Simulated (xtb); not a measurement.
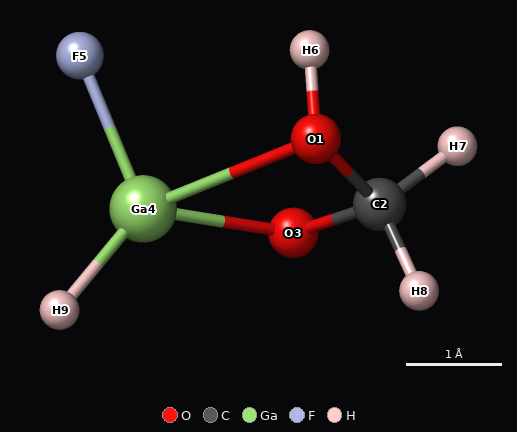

*The starting structure (ball-and-stick view, seen at a tilt; atoms are numbered from 1 in the order of the input). Sticks mark near contacts.*

Bond lengths as drawn: C–H 1.10 Å, C–O 1.38 to 1.43 Å, F–Ga 1.75 Å, Ga–H 1.51 Å, Ga–O 1.83 to 2.29 Å and H–O 0.97 Å.

# Run report: CH₄FGaO₂ (charge −1), geometry relaxation (part 1 of 3)

CH₄FGaO₂, charge −1, multiplicity 2, computed with GFN-FF (xtb 6.7.1).

The input holds or restrains some coordinates. The geometry comes from this level: GFN2-xTB.

## Input (struc.xyz)
```
9
start
O      0.707350     0.521000     0.723290
C      0.716540    -0.848510     0.309960
O     -0.255030    -1.036270    -0.647540
Ga    -1.259170     0.474340    -0.442030
F     -0.781880     1.815110    -1.461480
H      1.219680     1.031330     0.075070
H      1.703220    -1.124780    -0.081940
H      0.508160    -1.433380     1.215330
H     -2.558890     0.601160     0.309340
```

## File .CHRG
```
-1
```

## File .UHF
```
1
```

## File xcontrol
```
$opt
   exact rf
$constrain
   force constant=0.5
   dihedral: 7, 2, 1, 6, 69.5
$end
```

Hardware: 1 thread of AMD EPYC (Zen 3), 176 GiB of memory available, shared host.

Launch command:
```bash
xtb struc.xyz --input xcontrol --opt vtight --gff --dipole -P 1 | tee out.txt
```

## What the program printed
```
* xtb version 6.7.1
   ID    Z sym.   atoms
    1    8 O      1, 3
    2    6 C      2
    3   31 Ga     4
    4    9 F      5
    5    1 H      6-9
constraining angle 7 2 1 6 to   69.5000000°, actual value:   39.4904188°

           -------------------------------------------------
          |                Calculation Setup                |
           -------------------------------------------------

          program call               : xtb struc.xyz --input xcontrol --opt vtight --gff --dipole -P 1
          coordinate file            : struc.xyz
          omp threads                :                     1

molecular fragmentation (1/2 indicates fragments):
111111122
# atoms in fragment 1/2:     7     2
 fragment masses (1/2) :      134.75        2.02
CMA distance (Bohr)    :   2.750
constraining FC (au)   :  0.5000
          charge from .CHRG file: -1

          ==================== Thresholds ====================
          CN  :   150.00000
          rep :   500.00000
          disp:  2500.00000
          HB1 :   250.00000
          HB2 :   450.00000

          Pauling EN used:
          Z : 1  EN :  2.20
          Z : 6  EN :  2.55
          Z : 8  EN :  3.44
          Z : 9  EN :  3.98
          Z :31  EN :  1.81
          electric field strengths (au): 0.000

           -------------------------------------------------
          |           Force Field Initialization            |
           -------------------------------------------------

          distances ...
          ----------------------------------------
          generating topology and atomic info file ...
          pair mat ...
          computing topology distances matrix with Floyd-Warshall algo ...
          making topology EEQ charges ...
          #fragments for EEQ constrain: 1
          ----------------------------------------
          generating topology and atomic info file ...
          pair mat ...
          computing topology distances matrix with Floyd-Warshall algo ...
          making topology EEQ charges ...
          #fragments for EEQ constrain: 1
          rings ...
          # BATM   31
          # H in HB   2

  atom   neighbors  erfCN metchar sp-hybrid imet pi  qest     coordinates
    1  O       3    2.43   0.00         3    0    0  -0.373    1.336698    0.984547    1.366820
    2  C       4    3.75   0.00         3    0    0   0.146    1.354064   -1.603452    0.585740
    3  O       2    1.91   0.00         3    0    0  -0.412   -0.481937   -1.958266   -1.223673
    4  Ga      4    3.53   0.27         3    1    0   0.141   -2.379486    0.896373   -0.835316
    5  F       1    0.98   0.00         0    0    0  -0.459   -1.477539    3.430061   -2.761797
    6  H       1    0.97   0.01         0    0    0   0.097    2.304861    1.948931    0.141862
    7  H       1    0.97   0.00         0    0    0  -0.049    3.218619   -2.125526   -0.154844
    8  H       1    0.97   0.00         0    0    0  -0.049    0.960283   -2.708696    2.296641
    9  H       1    0.97   0.01         0    0    0  -0.043   -4.835601    1.136028    0.584568

          #atoms :   9
          #bonds :   9
          #angl  :   16
          #tors  :   20
          #nmol  :   1
          #optfrag :   1
           -------------------------------------------------
          |                   G F N - F F                   |
          |          A general generic force-field          |
          |                  Version 1.0.3                  |
           -------------------------------------------------
          Number of HB bonds (bound hydrogen)     24
          Number of HB bonds (unbound hydrogen)   12
          Number of XB bonds                      0

 E+G (total)                   0 d,  0 h,  0 min,  0.000 sec
 distance/D3 list               ...        0 min,  0.000 sec (  1.352%)
 non bonded repulsion           ...        0 min,  0.000 sec ( 12.938%)
 dCN                            ...        0 min,  0.000 sec (  4.003%)
 EEQ energy and q               ...        0 min,  0.000 sec (  7.449%)
 D3                             ...        0 min,  0.000 sec (  9.480%)
 EEQ gradient                   ...        0 min,  0.000 sec (  5.673%)
 bonds                          ...        0 min,  0.000 sec (  8.861%)
 bend and torsion               ...        0 min,  0.000 sec ( 15.668%)
 bonded ATM                     ...        0 min,  0.000 sec (  6.465%)
 HB/XB (incl list setup)        ...        0 min,  0.000 sec ( 14.497%)

         :::::::::::::::::::::::::::::::::::::::::::::::::::::
         ::                     SUMMARY                     ::
         :::::::::::::::::::::::::::::::::::::::::::::::::::::
         :: total energy              -2.159268803990 Eh    ::
         :: gradient norm              0.316653801494 Eh/a0 ::
         ::.................................................::
         :: bond energy               -1.055714828161 Eh    ::
         :: angle energy               0.014814965992 Eh    ::
         :: torsion energy             0.006131449811 Eh    ::
         :: repulsion energy           0.061220305793 Eh    ::
         :: electrostat energy        -1.248137530799 Eh    ::
         :: dispersion energy         -0.003517701146 Eh    ::
         :: HB energy                 -0.000000261239 Eh    ::
         :: XB energy                  0.000000000000 Eh    ::
         :: bonded atm energy         -0.001094314157 Eh    ::
         :: external energy            0.000000000000 Eh    ::
         :: add. restraining           0.067029109915 Eh    ::
         :: total charge              -1.000000000000 e     ::
         :::::::::::::::::::::::::::::::::::::::::::::::::::::

      -----------------------------------------------------------
     |                   =====================                   |
     |                        A N C O P T                        |
     |                   =====================                   |
     |               Approximate Normal Coordinate               |
     |                Rational Function Optimizer                |
      -----------------------------------------------------------
      -----------------------------------------------------------
     |                   =====================                   |
     |                        A N C O P T                        |
     |                   =====================                   |
     |               Approximate Normal Coordinate               |
     |                Rational Function Optimizer                |
      -----------------------------------------------------------

          ...................................................
          :                      SETUP                      :
          :.................................................:
          :   optimization level         verytight          :
          :   max. optcycles                   200          :
          :   ANC micro-cycles                  20          :
          :   degrees of freedom                21          :
          :.................................................:
          :   RF solver                   davidson          :
          :   write xtbopt.log                true          :
          :   linear?                        false          :
          :   energy convergence         0.1000000E-06 Eh   :
          :   grad. convergence          0.2000000E-03 Eh/α :
          :   maxmium RF displ.          1.0000000          :
          :   Hlow (freq-cutoff)         0.1000000E-01      :
          :   Hmax (freq-cutoff)         5.0000000          :
          :   S6 in model hess.         20.0000000          :
          ...................................................

generating ANC from exact Hessian ...
Using GFN-FF Lindh-Hessian
 Shifting diagonal of input Hessian by    5.7016691705857611E-003
 Lowest  eigenvalues of input Hessian
    0.000000    0.000000    0.000000    0.000000    0.000000    0.000000
    0.010000    0.011517    0.024430    0.067531    0.080849    0.114855
    0.140352    0.184478    0.215368    0.260172    0.338046    0.386346
 Highest eigenvalues
    0.992038    1.254522    1.300213    1.693218    1.759809    2.392022

........................................................................
.............................. CYCLE    1 ..............................
........................................................................
     iter. time                 ...        0 min,  0.000 sec
 * total energy  :    -2.1592688 Eh     change        0.0000000E+00 Eh
   gradient norm :     0.3166216 Eh/α   predicted     0.0000000E+00 (   0.00%)
   displ. norm   :     0.4502113 α      lambda       -0.9985533E-01
   maximum displ.:     0.2029829 α      in ANC's #7, #6, #8, ...

........................................................................
.............................. CYCLE    2 ..............................
........................................................................
     iter. time                 ...        0 min,  0.000 sec
 * total energy  :    -2.2265622 Eh     change       -0.6729337E-01 Eh
   gradient norm :     0.0787281 Eh/α   predicted    -0.6004749E-01 ( -10.77%)
   displ. norm   :     0.3891815 α      lambda       -0.2420815E-01
   maximum displ.:     0.2318811 α      in ANC's #6, #7, #5, ...

........................................................................
.............................. CYCLE    3 ..............................
........................................................................
     iter. time                 ...        0 min,  0.000 sec
 * total energy  :    -2.2410815 Eh     change       -0.1451934E-01 Eh
   gradient norm :     0.0470139 Eh/α   predicted    -0.1393738E-01 (  -4.01%)
   displ. norm   :     0.2275376 α      lambda       -0.4280353E-02
   maximum displ.:     0.1079348 α      in ANC's #1, #3, #6, ...

........................................................................
.............................. CYCLE    4 ..............................
........................................................................
     iter. time                 ...        0 min,  0.000 sec
 * total energy  :    -2.2440799 Eh     change       -0.2998421E-02 Eh
   gradient norm :     0.0314853 Eh/α   predicted    -0.2250982E-02 ( -24.93%)
   displ. norm   :     0.3130520 α      lambda       -0.2639476E-02
   maximum displ.:     0.2056752 α      in ANC's #3, #1, #2, ...

........................................................................
.............................. CYCLE    5 ..............................
........................................................................
     iter. time                 ...        0 min,  0.000 sec
 * total energy  :    -2.2457462 Eh     change       -0.1666243E-02 Eh
   gradient norm :     0.0157305 Eh/α   predicted    -0.1449073E-02 ( -13.03%)
   displ. norm   :     0.2358821 α      lambda       -0.8569135E-03
   maximum displ.:     0.1587649 α      in ANC's #3, #1, #2, ...

........................................................................
.............................. CYCLE    6 ..............................
........................................................................
     iter. time                 ...        0 min,  0.000 sec
 * total energy  :    -2.2464168 Eh     change       -0.6706570E-03 Eh
   gradient norm :     0.0136409 Eh/α   predicted    -0.4522925E-03 ( -32.56%)
   displ. norm   :     0.3331544 α      lambda       -0.1109162E-02
   maximum displ.:     0.2382262 α      in ANC's #3, #1, #2, ...

........................................................................
.............................. CYCLE    7 ..............................
........................................................................
     iter. time                 ...        0 min,  0.000 sec
 * total energy  :    -2.2472116 Eh     change       -0.7947989E-03 Eh
   gradient norm :     0.0148729 Eh/α   predicted    -0.6161302E-03 ( -22.48%)
   displ. norm   :     0.2526996 α      lambda       -0.7160238E-03
   maximum displ.:     0.1996780 α      in ANC's #3, #1, #2, ...
```

Cost: the xtb run behind this (9 atoms in its input) needed 0.06 s on one thread of AMD EPYC 7R43 (Zen 3). The machine was shared with other jobs, which can slow a run.
